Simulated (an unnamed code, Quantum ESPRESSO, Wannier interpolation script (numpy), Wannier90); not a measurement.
# 1T BiTeBr monolayer: Hall conductivities by two programs, part 2 of 2

The same cell of 1T BiTeBr monolayer goes through two programs. Which numbers are robust?

unnamed code, and Quantum ESPRESSO with Wannier90; PBE, plane waves, spinors with spin–orbit coupling; Wannier interpolation.

So far. Step 7 (Berry-phase sums): On the meshes from coarse to fine the spin Hall component z:xy at 300 K reads -0.011, -0.013 and -0.013 (hbar/e) e²/h. The value is small. Step 8 (SCF on spinors, Quantum ESPRESSO): The run, held to time reversal, converged; its Fermi energy lies at -0.79 eV on this program's zero.

## (9) Non-self-consistent run

Level of this step: PBE plane-wave DFT on spinors with spin-orbit coupling, PseudoDojo norm-conserving fully relativistic potentials (Quantum ESPRESSO).

This interface needs every point of a uniform mesh, without symmetry, and many empty states for the outer window.

Input file nscf.in:

```
&control
  calculation = 'nscf', prefix = 'w', outdir = './tmp', pseudo_dir = './pseudo', verbosity = 'low'
/
&system
  ibrav = 0, nat = 3, ntyp = 3
  ecutwfc = 68
  occupations = 'smearing', smearing = 'fd', degauss = 0.003675
  nbnd = 101
  noncolin = .true., lspinorb = .true.
  nosym = .true., noinv = .true.
/
&electrons
  conv_thr = 1e-09, mixing_beta = 0.4, mixing_mode = 'plain', electron_maxstep = 100, diago_full_acc = .true.
/
CELL_PARAMETERS angstrom
 4.34845057 0.00000000 0.00000000
 -2.17422529 3.76586866 -0.00000000
 0.00000000 -0.00000000 16.19000000
ATOMIC_SPECIES
 Bi 1.0 Bi.upf
 Te 1.0 Te.upf
 Br 1.0 Br.upf
ATOMIC_POSITIONS crystal
 Bi 0.00000000 0.00000000 0.50151771
 Te 0.33333333 0.66666667 0.60934965
 Br 0.66666667 0.33333333 0.38913266
K_POINTS crystal
16
 0.0000000000 0.0000000000 0.0000000000 0.06250000
 0.0000000000 0.2500000000 0.0000000000 0.06250000
 0.0000000000 0.5000000000 0.0000000000 0.06250000
 ... (the rest of the uniform mesh)
```

Run with:

```
OMP_NUM_THREADS=1 mpirun -n 4 pw.x -nk 4 -in nscf.in > nscf.out
```

What it wrote:

```text
[excerpt: banner, timings and solver notes left out]
[banner, memory and clock lines left out]
     bravais-lattice index     =            0
     lattice parameter (alat)  =       8.2174  a.u.
     unit-cell volume          =    1789.1352 (a.u.)^3
     number of atoms/cell      =            3
     number of atomic types    =            3
     number of electrons       =        38.00
     number of Kohn-Sham states=          101
     kinetic-energy cutoff     =      68.0000  Ry
     charge density cutoff     =     272.0000  Ry
[...]
9.1467   9.2021   9.7221   9.7545  10.0825  10.1328  10.3283  10.3592
    10.5442  10.5545  10.7512  10.7742  10.9069  10.9403  11.4124  11.4963
    11.7923  11.8244  12.0074  12.0333  12.3829  12.4040  12.6022  12.6095
    12.9093  12.9749  13.4005  13.4662  13.9192  13.9590  14.0585  14.0752
    14.2990  14.3346  14.9280  15.0377  15.4986
     the Fermi energy is    -0.8241 ev
     (compare with:    -0.7889 eV, computed in scf)
     XML data file, pseudopotentials, collected wavefunctions
```

## (10) The interface to Wannier90

Overlaps between neighbouring points give spreads and the position operator; the spin matrices serve the spin current.

Input file pw2wan.in:

```
&inputpp
  outdir = './tmp', prefix = 'w', seedname = 'w'
  write_mmn = .true., write_amn = .true., write_spn = .true., spn_formatted = .true.
/
```

Run with:

```
OMP_NUM_THREADS=1 mpirun -n 4 pw2wannier90.x -in pw2wan.in > pw2wannier90.out
```

What it wrote:

```text
[excerpt: banner, timings and solver notes left out]
[banner, memory and clock lines left out]
     Reading nscf_save data
     ./tmp/w.save/
     IMPORTANT: XC functional enforced from input :
     Exchange-correlation= PBE
                           (   1   4   3   4   0   0   0)
     Any further DFT definition will be discarded
     Please, verify this is what you really want
     Reading collected, re-writing distributed wavefunctions
      Spin CASE ( non-collinear )
  Wannier mode is: standalone
  -----------------
  *** Reading nnkp
  -----------------
[...]
0.000000    0.000000    1.867242  1  1  1    1.000000
[... cut ...]
  *** Compute  A projections
  Number of local k points =       16
  AMN calculated
  ---------------
  *** Compute  M
  ---------------
  Number of local k points =       16
  MMN calculated
  ------------------
  *** Compute  Spin
  ------------------
  Number of local k points =       16
  SPIN calculated
  *** Orbital terms are not computed
  *** SHC terms are not computed
  ----------------
  *** Write bands
  ----------------
  *** Plot info is not printed
  *** Parity info is not printed
  ------------
  *** Stop pp
  ------------
     Internal routines:
     Internal routines:
```

## (11) Wannier90

The subspace is chosen for smoothness across the zone with the frozen states kept; with no localisation steps the functions are the projections of the trial orbitals on that subspace.

Input file w.win:

```
num_wann = 24
num_bands = 81
exclude_bands = 1-20
dis_win_max = 14.87
dis_froz_max = 1.76
dis_num_iter = 40
dis_conv_tol = 1e-7
dis_mix_ratio = 0.8
num_iter = 0
conv_tol = 1e-6
conv_window = 4
num_print_cycles = 50
guiding_centres = true
spinors = true
spn_formatted = true
write_u_matrices = true
begin projections
f=0.000000,0.000000,0.501518:s;p
f=0.333333,0.666667,0.609350:s;p
f=0.666667,0.333333,0.389133:s;p
end projections
begin unit_cell_cart
ang
 4.34845057 0.00000000 0.00000000
 -2.17422529 3.76586866 -0.00000000
 0.00000000 -0.00000000 16.19000000
end unit_cell_cart
begin atoms_frac
Bi 0.00000000 0.00000000 0.50151771
Te 0.33333333 0.66666667 0.60934965
Br 0.66666667 0.33333333 0.38913266
end atoms_frac
mp_grid = 4 4 1
begin kpoints
 0.0000000000 0.0000000000 0.0000000000
 0.0000000000 0.2500000000 0.0000000000
 0.0000000000 0.5000000000 0.0000000000
 ... (the rest of the uniform mesh)
end kpoints
```

Run with:

```
OMP_NUM_THREADS=1 mpirun -n 4 wannier90.x w > wannier90.out
```

What it wrote:

```text
[excerpt: banners, tables of k-points and intermediate centres left out]
                                    SYSTEM
                                    ------
                              Lattice Vectors (Ang)
                    a_1     4.348451   0.000000   0.000000
                    a_2    -2.174225   3.765869  -0.000000
                    a_3     0.000000  -0.000000  16.190000
                   Unit Cell Volume:     265.12248  (Ang^3)
                        Reciprocal-Space Vectors (Ang^-1)
                    b_1     1.444925   0.834228   0.000000
[...]
 All done: wannier90 exiting
```

This step gave:

| Quantity | Value |
| --- | --- |
| gauge-invariant spread | 30.39 Å² |
| diagonal spread | 0.02358 Å² |
| off-diagonal spread | 14.45 Å² |
| total spread | 44.86 Å² |

Interpolated by postw90 (geninterp) along a path through the zone, the model misses the run's bands near the Fermi energy by 15 meV r.m.s. (53 meV at most).

## (12) Interpolation on dense meshes

The same sums are made on Wannier90's model.

A script takes Wannier90's subspace and gauge as they are, with no iterations of its own, and reads the exact spin matrices. Pairs of states closer than 0.02 eV are damped in the spin and orbital sums (the key broadening serves the optics alone). Meshes are rounded to multiples of the Wannier mesh, and the results are averaged over the point group, which imposes its zeros and equalities. The cell holds 16.2 Å along the normal, vacuum included. Logs give S/cm of that cell; tables and results give the sheet's conductance, and components with a current or field along the normal have no meaning.

Input file berry.in:

```
seed = w
model = wannier90
reduce_mesh = true
fermi_energy = -0.82656
temperature = 300
threads = 4
meshes = 44 44 1  92 92 1  140 140 1
outer_window = -15.46 14.87
frozen_window = -15.46 1.76
broadening = 0.2
plane = -0.5 -0.5 -0.0  1 0 0  0 1 0
plane_points = 61
```

Run with:

```
python berry.py berry.in
```

What it wrote:

```text
Wannier interpolation of Berry-phase quantities

 bands 81, functions 24, k-points 16 (4 4 1), neighbours 8
 states in the outer window: 76 to 80; frozen: 20 to 22
 subspace: Omega_I = 30.3868 A^2 [...]; least singular value of the projections 5.91e-01; [...]; share on the trial orbitals 0.9597
 total spread 44.8581 A^2
   n      centre (A)                     spread (A^2)
   1    0.0000    0.0000    8.1216     1.4507
   2    0.0000    0.0000    8.1216     1.4507
   3    0.0000    0.0000    8.1931     2.5978
   4    0.0000    0.0000    8.1931     2.5978
   5    0.0000    0.0175    8.1514     2.5179
   6    0.0000    0.0175    8.1514     2.5179
[...]
sums are averaged over 12 operations of the point group (6 with time reversal)
 model ready after 0 s

 anomalous Hall conductivity at the Fermi level (S/cm)
   mesh            T = 0: yz          zx          xy    |  T: yz          zx          xy       seconds   points summed
   44   44    1          0.0         0.0         0.0  |         0.0         0.0         0.0       0.6      1936
   92   92    1          0.0         0.0         0.0  |         0.0         0.0         0.0       0.3       896
  140  140    1          0.0         0.0         0.0  |         0.0         0.0         0.0       0.7      1920
 mesh 44 44 1: spin Hall z:xy x:yz y:zx       3.0       3.6       5.3; orbital       1.6       2.7      28.9; Nernst   0.000   0.000   0.000
 mesh 92 92 1: spin Hall z:xy x:yz y:zx       3.1       3.6       5.3; orbital       1.7       2.7      28.9; Nernst   0.000   0.000   0.000
 mesh 140 140 1: spin Hall z:xy x:yz y:zx       3.1       3.6       5.3; orbital       1.7       2.7      28.9; Nernst   0.000   0.000   0.000
 largest part removed by the averaging on the shifted mesh 44 44 1 (noise of model and mesh): ahc 0, shc 0, ohc 0

 at the Fermi level, T = 300 K: states below 18.000, density of states 0.000 /eV a cell
[...]
plasma energies xx yy zz (eV):    0.000    0.000    0.000
[...]
spin Hall conductivity ((hbar/e) S/cm); rows current, columns field
   x         0.9        0.0        0.0
             0.0       -0.9        3.6
             0.0       -5.3        0.0
   y         0.0       -0.9       -3.6
            -0.9        0.0        0.0
             5.3        0.0        0.0
   z         0.0        3.1        0.0
            -3.1        0.0        0.0
             0.0        0.0        0.0
 orbital (atom-centred) Hall conductivity ((hbar/e) S/cm); rows current, columns field
   x        10.9        0.0        0.0
             0.0      -10.9        2.7
             0.0      -28.9        0.0
   y         0.0      -10.9       -2.7
           -10.9        0.0        0.0
            28.9        0.0        0.0
   z         0.0        1.7        0.0
            -1.7        0.0        0.0
             0.0        0.0        0.0
[...]
curvature map on 61 x 61 points: largest |Omega| x y z (A^2)        3.1        3.1        4.6

 done after 3 s
```

The job ended after 3.8 s (4 threads; peak memory 0.12 GiB).

The model follows the run's bands within 1.93 eV of the Fermi energy to 15 meV r.m.s. and 53 meV at worst, inside the 50 and 400 meV that were set as limits.

On the meshes from coarse to fine the spin Hall component z:xy at 300 K reads 0.013, 0.013 and 0.013 (hbar/e) e²/h. The value is small.

## (13) The two chains compared

Potentials: norm-conserving in the unnamed code, norm-conserving in Quantum ESPRESSO (PseudoDojo in both, but not the same files for Bi and Te). Cutoffs 870 and 925.2 eV, self-consistent meshes 6×6×1 and 6×6×1, smearing 0.05 and 0.05 eV.

```tsv
quantity	unnamed code	Quantum ESPRESSO
spin Hall conductivity ((hbar/e) e²/h)	-0.013	0.013
miss along the path near the Fermi energy, r.m.s. (eV)	0.01903	0.0152
```

The runs together. The spin Hall conductivity by shift of the Fermi energy, zero at the neutral filling; values in (hbar/e) e²/h:

```tsv
shift of the Fermi energy (eV)	unnamed code	Quantum ESPRESSO
-1.4	0.328	0.554
-1.2	1.07	1.23
-1.0	1.37	1.39
-0.8	1.27	1.34
-0.6	1.67	1.66
-0.4	0.205	0.395
-0.2	-0.013	0.013
0.0	-0.013	0.013
0.2	-0.013	0.013
0.4	-0.094	-0.029
0.6	0.00800	-0.0240
0.8	0.389	0.271
1.0	0.234	0.377
1.2	0.272	0.301
1.4	0.274	0.298
```

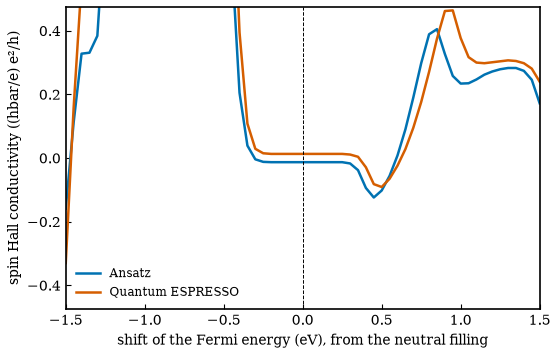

Spin Hall conductivity, plotted against shift of the Fermi energy.

## (14) Outcome

| Item | Value |
| --- | --- |
| spin Hall conductivity, the unnamed code | -0.013 (hbar/e) e²/h |
| spin Hall conductivity, Quantum ESPRESSO | 0.013 (hbar/e) e²/h |
| direct gap between filled and empty bands | open |
| Z₂ index of the sheet | 0 |

In words: At the Fermi energy the spin Hall values are small in both programs, -0.013 and 0.013. The Z₂ index is 0: no edge states are protected by time reversal. Both models are summed by one script on like meshes, so this tests the states and the Wannier functions, not the sum. The spin operators differ too: projected for the unnamed code, exact for Quantum ESPRESSO. The orbital Hall values in the logs, 0.002 and 0.007, use the same shells but different trial orbitals. Only the intrinsic part is computed; wherever there are carriers, scattering adds side-jump and skew parts of either sign.

[Logs and program files are shortened in this print: banners, set-up blocks, solver, clock and traceback lines can be left out without a mark of their own.]

[Logs are printed without paths, hosts, clocks, repeated set-up lines and the standing remarks that a program may print on its own settings, such as how far it seeks lower states.]

[Hosts, paths, dates, database ids (printed as entryN), source tags and the programs' standing remarks are cut or masked in the printed files.]

[Where a cell is said to come from a database of computed structures, the database is the Materials Project.]

[Lattice constants of own cells that a recipe calls measured were typed without a cited source.]

[This study's Quantum ESPRESSO runs used version 7.5.]
